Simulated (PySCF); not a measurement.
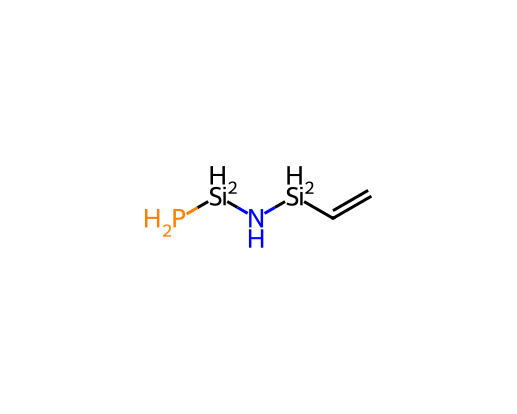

Source: calculation with PySCF.

2D structure.

> Give its SMILES.

C=C[SiH2]N[SiH2]P

> Give the formula, hydrogens included.

C2H10NPSi2.

> An optimisation with PBE0-D3(BJ)/def2-SVP gave a structure of which point group?

C1. Other conformers may differ.

The PBE0-D3(BJ)/def2-SVP geometry optimisation behind this (16 atoms in its input) took 2.9 min on one thread (processor not recorded).
